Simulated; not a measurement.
Single-point calculation of K

System: K (Im-3m, 1 atom in the cell).
Method: DFT, PBEsol, plane waves, PAW.

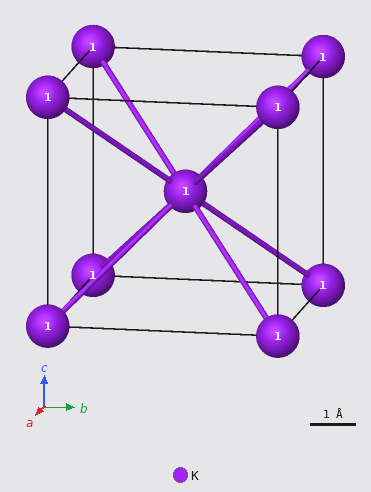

**Figure 1.** The structure (ball-and-stick view of the cell 2 times as large as that of the calculation, set on its symmetry axes, seen slightly off an axis; atoms are numbered from 1 in the order of the input). An atom can appear more than once, as a periodic image.

Input file:
```yaml
crystal:
  lattice:
    - [-2.6125014308, 2.6125014308, 2.6125014308]
    - [2.6125014308, -2.6125014308, 2.6125014308]
    - [2.6125014308, 2.6125014308, -2.6125014308]
  atoms:
    - { symbol: Xx, position: [0.0, 0.0, 0.0] }
kpoints:
  mp_grid: { grid: [12, 12, 12] }
  band_path:
    path:
      - [0.0, 0.0, 0.0]
      - [0.5, -0.5, 0.5]
      - [0.0, 0.0, 0.5]
      - [0.0, 0.0, 0.0]
      - [0.25, 0.25, 0.25]
      - [0.5, -0.5, 0.5]
      - [0.25, 0.25, 0.25]
      - [0.0, 0.0, 0.5]
    npoints: 8
scf:
  occupations: { method: fermi_dirac, width: 0.05 }
  max_iter: 50
hamiltonian:
  xc: pbesol
  pseudopotentials: { kind: paw }
output:
  forces: true
  stress: true
  eigenvalues: true
  populations: true
```

Run as:
```bash
dft run input.yaml --threads 1 --pin off --max-ram 2048MiB --backend cpu --events-out ev --progress --plain --runs-dir out
```

The program's output:
```
Error: YAML parse error: error: line 7 column 17: `Xx` is not an element symbol (H … Og, case-exact)
 --> <input>:7:17
  |
5 |     - [2.6125014308, 2.6125014308, -2.6125014308]
6 |   atoms:
7 |     - { symbol: Xx, position: [0.0, 0.0, 0.0] }
  |                 ^ `Xx` is not an element symbol (H … Og, case-exact)
8 | kpoints:
9 |   mp_grid: { grid: [12, 12, 12] }
  |
```

Outcome:

| quantity | value |
| --- | --- |
| outcome | refused by the program |
| space group (tolerance 0.01 Å) | Im-3m (229) |
| hardware | 1 thread of Arm Neoverse V1, 112 GiB of memory available, shared host |

What went wrong:

A setting was made wrong on purpose: an unknown element (`crystal.atoms[0].symbol`). The program refused the input: “YAML parse error: error: line 7 column 17: `Xx` is not an element symbol (H … Og, case-exact) --> <input>:7:17 | 5 | - [2.6125014308, 2.6125014308, -2.6125014308] 6 | atoms: 7 | - { symbol: Xx, position: [0.0, 0.0, 0.0] } | ^ `Xx` is not an element symbol (H … Og, case-exact) 8 | kpoints: 9 | mp_grid: { grid: [12, 12, 12] } |”

Cost: the run behind this lasted 0.03 s of wall time on one thread of Arm Neoverse V1. The machine was shared with other jobs. The program was a development build.
